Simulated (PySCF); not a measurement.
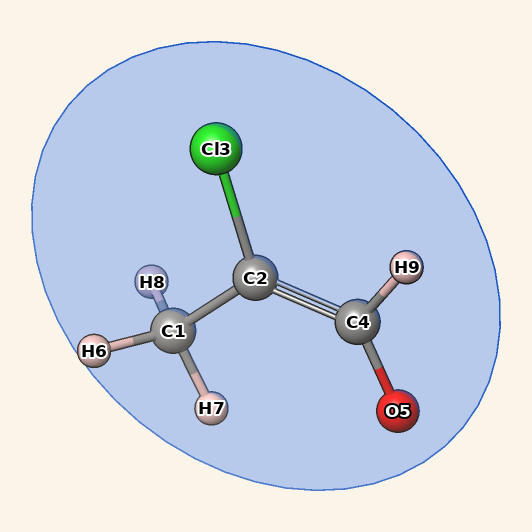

A disc through the centre of mass is drawn in. Atoms fade into the background with distance from the viewer. The species has charge −1 and is a spin singlet. Computed geometry: PBE0-D3(BJ)/def2-SVP optimisation. No frequency run is at hand to confirm it as a minimum.

Question: Is the plane of the disc a mirror plane of the structure?

Answer: Yes. The reflection leaves C1, C2, Cl3, C4, O5, H7, H9 in place and moves H6 ↔ H8. The point group is Cs.

The PBE0-D3(BJ)/def2-SVP geometry optimisation behind this (9 atoms in its input) took 21 s of wall time on one thread (processor not recorded).
